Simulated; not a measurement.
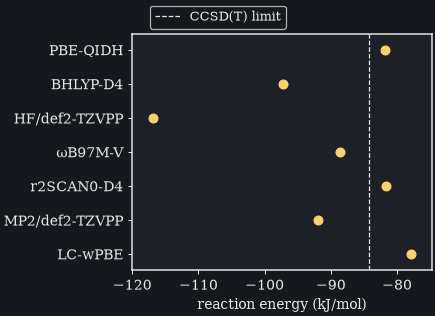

Electronic reaction energy of Si₂H₆Te ([SiH3][SiH2][TeH]) + GeH₂O ([OH][GeH]) [singlet] → GeSiH₄O ([SiH3][O][GeH]) [singlet] + SiH₄Te ([SiH3][TeH]) (SMILES in brackets) at several levels (functionals in def2-TZVPP unless a basis is named), isolated molecules at PBE0-D4 triple-zeta geometries, minima by their frequencies, no zero-point or thermal terms. The line is frozen-core CCSD(T) at the basis limit (MP2 extrapolated from triple and quadruple zeta, plus CCSD(T) less MP2 in a smaller set). PBE-QIDH holds a correlation term that converges slowly with the basis, so part of the distance to the limit is basis error. No dispersion term is added to PBE-QIDH and LC-wPBE. The distance of MP2/def2-TZVPP to the limit includes basis error. Core potentials past Kr.

Question: What range do the values span, the line included?

Answer: From −116.9 kJ/mol (HF/def2-TZVPP) to −77.9 kJ/mol (LC-wPBE).

Question: Give the values.

Answer:
| level | kJ/mol | less CCSD(T) limit |
| --- | --- | --- |
| PBE-QIDH | −81.8 | 2.5 |
| BHLYP-D4 | −97.2 | −12.9 |
| HF/def2-TZVPP | −116.9 | −32.6 |
| ωB97M-V | −88.6 | −4.3 |
| r2SCAN0-D4 | −81.6 | 2.6 |
| MP2/def2-TZVPP | −91.9 | −7.7 |
| LC-wPBE | −77.9 | 6.4 |
| CCSD(T) limit | −84.3 | 0.0 |

Known limits of this run: no scalar relativity up to krypton; outer-core shells are correlated without core-valence functions, which makes the correlated values less sure; spin-orbit coupling is left out, and with Te it can shift these values.
